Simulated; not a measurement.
## Electronic structure of BH₇NP in real space

Input

```
crystal:
  periodic: [false, false, false]
  atoms:
    - {symbol: B, position_ang: [0.050510, -0.734982, 0.471331]}
    - {symbol: N, position_ang: [1.025752, 0.481692, 0.676638]}
    - {symbol: H, position_ang: [0.580982, -1.721979, 0.027169]}
    - {symbol: H, position_ang: [-0.698099, -0.925842, 1.396596]}
    - {symbol: H, position_ang: [0.236144, 1.136979, -0.429843]}
    - {symbol: P, position_ang: [-0.939795, 0.219122, -1.001566]}
    - {symbol: H, position_ang: [1.998666, 0.287130, 0.478220]}
    - {symbol: H, position_ang: [0.969390, 0.923264, 1.585411]}
    - {symbol: H, position_ang: [-0.926973, -0.250148, -2.332194]}
    - {symbol: H, position_ang: [-2.296677, 0.584765, -0.871663]}
basis:
  gaussian: {orbitals: def2-TZVPP}
hamiltonian: {xc: pbe0, dispersion: d4}
output: {orbitals: {seedname: orbitals}}
```

Launched as:

```sh
dft run in.yaml --threads 2 --pin off --events-out ev --progress --plain --max-ram 4352MiB
```

A transition-state structure; geometry: PBE0-D4/def2-TZVP.

Level of theory: RKS PBE0-D4/def2-TZVPP.

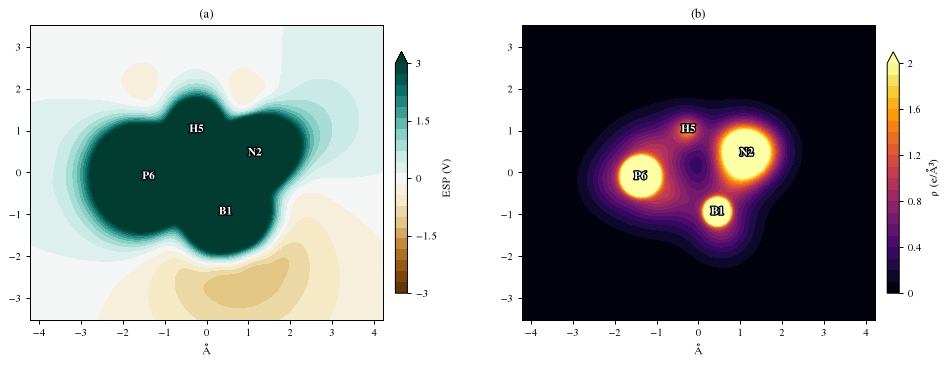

Figure 1. (a) electrostatic potential; (b) total electron density on the plane of atoms B1, P6 and H5.

Q: Describe what can be read from this map.

A:
- Atoms in the plane: B, N, H and P.
- B–N (1.57 Å): ρ is about 1.4 e/Å³ halfway.
- B–P (2.02 Å): the density is about 0.81 e/Å³ at the midpoint, with its minimum of 0.69 e/Å³ about 0.6 Å from B.
- In this plane, outside the dense part of the molecule, the potential is most negative (−1.3 V) near H3, which lies off the plane.

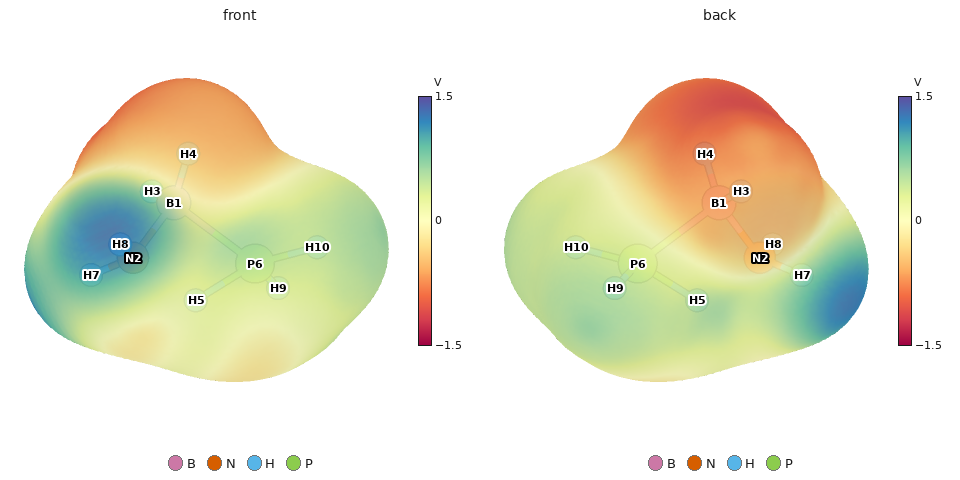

Figure 2. The electrostatic potential painted on the density surface at 0.001 e/bohr³, seen from the front and from behind; red is negative and blue positive.

Q: Where is the surface potential most negative and most positive?

A: The most negative region (about −1.1 V, or −25 kcal/mol for a unit charge) lies over H4, the most positive (about +1.3 V, or +30 kcal/mol for a unit charge) over H7 and H8.

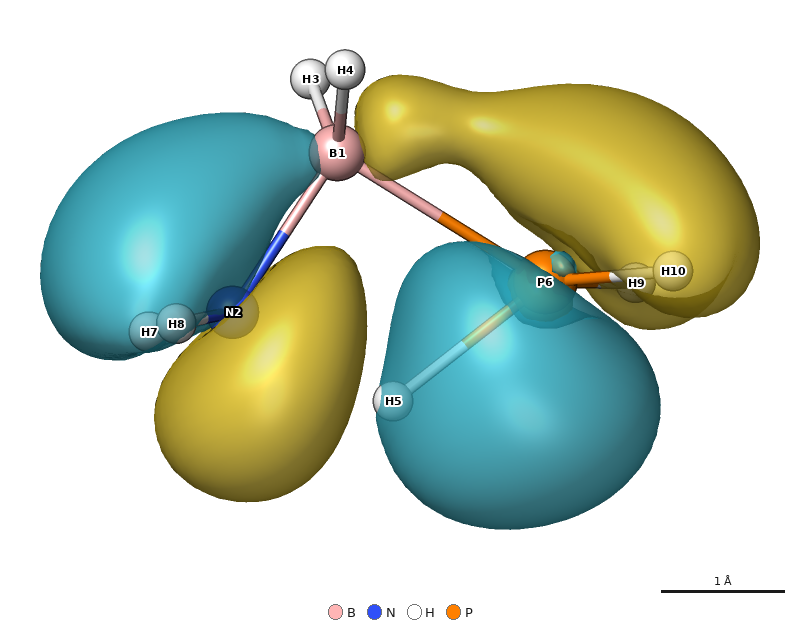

Figure 3. The HOMO at ±0.08 Å⁻³ᐟ² (yellow and cyan are the two phases), seen across its widest extent.

Q: Where does this orbital lie, and at what energy?

A: By Hirshfeld shares it lies mainly on N2 (about 40 %), P6 (about 35 %) and H5 (about 10 %); largely a combination of lone pairs on N2 and P6. Its energy is −7.09 eV.

The PBE0-D4/def2-TZVPP run behind this (10 atoms in its input) took 2.7 s (wall time) on 2 threads of Arm Neoverse V1. The host was shared, and the program was a development build.
